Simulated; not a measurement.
# honeycomb AsSb monolayer: electron bands

Honeycomb AsSb monolayer; a = 3.823 Å in the plane. The plot shows bands computed with PBE (a plane-wave cutoff of 420 eV and 12 × 12 × 1 k-points). Zero is the top of the valence band.

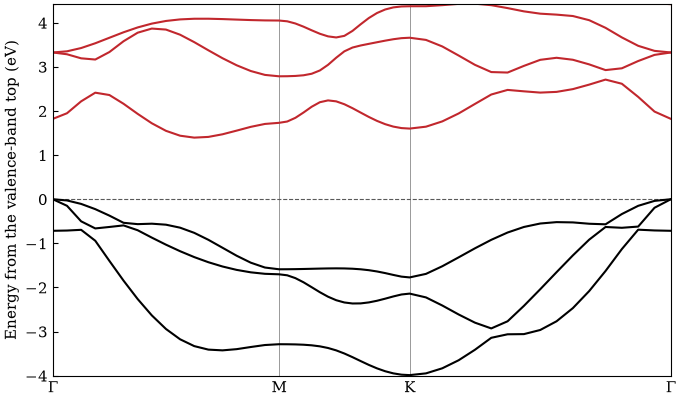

## Questions

1. Where on the path is the highest filled state?
2. Where is the bottom of the conduction band?
3. Is the gap on this path direct, and how large is it?

## Answers

1. At Γ.
2. Between M and Γ (about 37 % of the way from M).
3. Indirect, 1.40 eV; the smallest vertical gap is 1.82 eV.

Gaps from PBE tend to fall short of measured ones, often by a third or more. Spin–orbit coupling is left out.

Cost of the run (SCF, bands and DOS, PBE-D3(BJ), SbAs, 2 atoms, k-mesh 12×12×1, cutoff 420 eV): 9.7 s of wall time on 2 threads of Arm Neoverse V1, shared host.
